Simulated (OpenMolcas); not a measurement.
# One shape, several levels: doublet HF+

We compute a comparison of 3 runs (UHF/pcseg-0, UPBE0/pcseg-0, ROCCSD(T)/pcseg-0) of doublet HF+. 

The calculation is run with OpenMolcas 26.06.

## Step 1: The structure to begin with

HF+ has 2 atoms, charge +1, and is taken as a doublet. As SMILES of the parent species, `F`. The coordinates come from a PBE0-D4/def2-TZVP relaxation. That shape belongs to the parent species and isn't relaxed for this state.

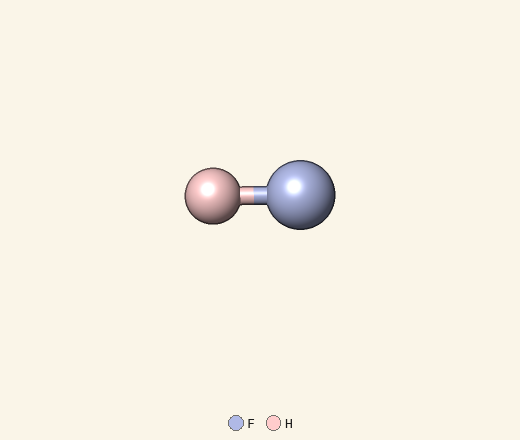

Viewed from a chosen angle; fluorine light blue, hydrogen pink.

## Step 2: The energy at UHF/pcseg-0 (run 1)

mol.input reads:

```
&gateway
 baslib = $CurrDir
 coord
 2
 angstrom
 F       -0.390000       0.144600      -0.196400
 H        0.390000      -0.144600       0.196400
 basis = pcseg-0
 group = NoSym

&seward

&scf
 uhf
 charge = 1
 spin = 2
 thresholds = 1e-10 1e-07 1e-07 1e-05
 prorbitals = 1 1
```

The basis set pcseg-0 is read from a file made from the Basis Set Exchange's data (not shown).

The run is started by

```bash
$ export MOLCAS_MEM=1860
$ pymolcas mol.input > mol.log
```

Output:

```text
--- Start Module: gateway ---
[...]
--- Stop Module: gateway /rc=_RC_ALL_IS_WELL_ ---
--- Start Module: seward ---
[...]
      Basis functions           11
--- Stop Module: seward /rc=_RC_ALL_IS_WELL_ ---
[...]
--- Start Module: scf ---
[...]
       Convergence after  21 Iterations
[...]
::    Total SCF energy                                -99.1747054003
[...]
      Total spin, S                                     0.5009957087
[...]
      Total electronic charge=    9.000000
      Total            charge=    1.000000
[...]
      Dipole Moment (debye):
      Origin of the operator (angstrom)=   -0.3507    0.1300   -0.1766
                   X=  2.3359E+00               Y= -8.6606E-01               Z=  1.1763E+00           Total=  2.7550E+00
      Center of Charge (angstrom)
[...]
--- Stop Module: scf /rc=_RC_ALL_IS_WELL_ ---
[...]
```

Wall time 2.7 s (1 thread of AMD EPYC 7R43 (Zen 3), shared host); peak memory 0.37 GiB.

## Step 3: The energy at UPBE0/pcseg-0 (run 2)

mol.inp reads:

```
* FH Kohn-Sham DFT

&gateway
 baslib=$CurrDir
 coord
 2
 angstrom
 F       -0.390000       0.144600      -0.196400
 H        0.390000      -0.144600       0.196400
 basis=pcseg-0
 group=NoSym

&seward
 gridinput
 Grid=UltraFine
 End of Grid

&scf
 uhf
 charge=1
 spin=2
 ksdft=PBE0
 thresholds=1e-10 1e-07 1e-07 1e-05
 prorbitals=1 1
```

The basis set pcseg-0 is read from a file made from the Basis Set Exchange's data (not shown).

The run is started by

```bash
$ export MOLCAS_MEM=1860
$ pymolcas mol.inp > mol.log
```

Output:

```text
--- Start Module: gateway ---
[...]
--- Stop Module: gateway /rc=_RC_ALL_IS_WELL_ ---
--- Start Module: seward ---
[...]
      Basis functions           11
--- Stop Module: seward /rc=_RC_ALL_IS_WELL_ ---
--- Start Module: scf ---
[...]
       Convergence after  21 Iterations
[...]
::    Total KS-DFT energy                             -99.4514540291
[...]
      Total spin, S                                     0.5004156460
[...]
      Total electronic charge=    9.000000
      Total            charge=    1.000000
[...]
      Dipole Moment (debye):
      Origin of the operator (angstrom)=   -0.3507    0.1300   -0.1766
                   X=  2.2301E+00               Y= -8.2684E-01               Z=  1.1230E+00           Total=  2.6302E+00
      Center of Charge (angstrom)
[...]
--- Stop Module: scf /rc=_RC_ALL_IS_WELL_ ---
[...]
```

It took 5.4 s on 1 thread of AMD EPYC 7R43 (Zen 3), shared host; peak memory 0.36 GiB.

## Step 4: A single-point energy at ROCCSD(T)/pcseg-0 (run 3)

mol.input reads:

```
&GATEWAY
  BASLIB
  $CurrDir
  COORD
  2
  angstrom
  F       -0.390000       0.144600      -0.196400
  H        0.390000      -0.144600       0.196400
  BASIS
  pcseg-0
  GROUP
  NoSym

&SEWARD

&SCF
  UHF
  CHARGE
  1
  SPIN
  2
  THRESHOLDS
  1e-10 1e-07 1e-07 1e-05
  PRORBITALS
  1 1

&RASSCF
  FILEORB
  $Project.UnaOrb
  SPIN
  2
  NACTEL
  1 0 0
  INACTIVE
  4
  RAS2
  1
  OUTORBITALS
  Canonical
  ORBLISTING
  Nothing

&MOTRA
  JOBIPH
  FROZEN
  1

&CCSDT
  CCT
  TRIPLES
  3
  ITERATIONS
  80
  ACCURACY
  1e-08
  EXTRAPOLATION
  5 4
```

The basis set pcseg-0 is read from a file made from the Basis Set Exchange's data (not shown).

The run is started by

```bash
$ export MOLCAS_MEM=1860
$ pymolcas mol.input > mol.log
```

Output:

```text
--- Start Module: gateway ---
[...]
--- Stop Module: gateway /rc=_RC_ALL_IS_WELL_ ---
[...]
      Basis functions           11
[...]
       Convergence after  21 Iterations
[...]
::    Total SCF energy                                -99.1747054003
[...]
      Total spin, S                                     0.5009957087
[...]
      Number of active orbitals                  1
[...]
      Spin quantum number                      0.5
[...]
      Active orbitals                            1
[...]
      Number of CSFs                             1
[...]
      Number of root(s) required                 1
[...]
      Convergence after  5 iterations
[...]
      printout of CI-coefficients larger than  0.05 for root  1
      energy=     -99.173555
      conf/sym  1     Coeff  Weight
             1  u   1.00000 1.00000
      Natural orbitals and occupation numbers for root  1
      sym 1:   1.000000
      ************************************************************************************************************************
      *                                                    Final results                                                     *
[...]
::    RASSCF root number  1 Total energy:    -99.17355470
[...]
      Total electronic charge=    9.000000
      Total            charge=    1.000000
[...]
      Dipole Moment (debye):
      Origin of the operator (angstrom)=   -0.3507    0.1300   -0.1766
                   X=  2.3376E+00               Y= -8.6670E-01               Z=  1.1772E+00           Total=  2.7570E+00
      Center of Charge (angstrom)
[...]
--- Start Module: motra ---
[...]
      *** WARNING: Default frozen orbitals is overwritten by user input.
      *** Default values:   1
[...]
--- Stop Module: motra /rc=_RC_ALL_IS_WELL_ ---
--- Start Module: ccsdt ---
[...]
      Convergence after                    13  Iterations
      Total energy (diff) :     -99.27348010       0.00000000
[...]
 METHOD                       : CCSD+T(CCSD)+<T3(1)WT1>+<T3(1)UT2> = CCSD(T)
[...]
       CCSD     =       -99.2734801007635
[...]
--- Stop Module: ccsdt /rc=_RC_ALL_IS_WELL_ ---
[...]
```

Run time: 3.9 s. Hardware: 1 thread of AMD EPYC 7R43 (Zen 3), shared host; peak memory 0.37 GiB.

## Step 5: Overview of the runs

```tsv
run	level	integration grid	frozen core orbitals	energy (Eh)	HOMO energy (eV)	LUMO energy (eV)	⟨S²⟩	wall time
1	UHF/pcseg-0	–	–	-99.174705	-33.29	-12.00	0.752	2.7 s
2	UPBE0/pcseg-0	UltraFine	–	-99.451454	-26.74	-20.71	0.751	5.4 s
3	ROCCSD(T)/pcseg-0	–	1	-99.273829	–	–	–	3.9 s
```

## Step 6: What came out

| quantity | value |
| --- | --- |
| run 3: total energy | -99.27383 Eh |
| run 3: (T) correction | -0.35 mEh |

All runs together took 12 s, the longest 5.4 s.
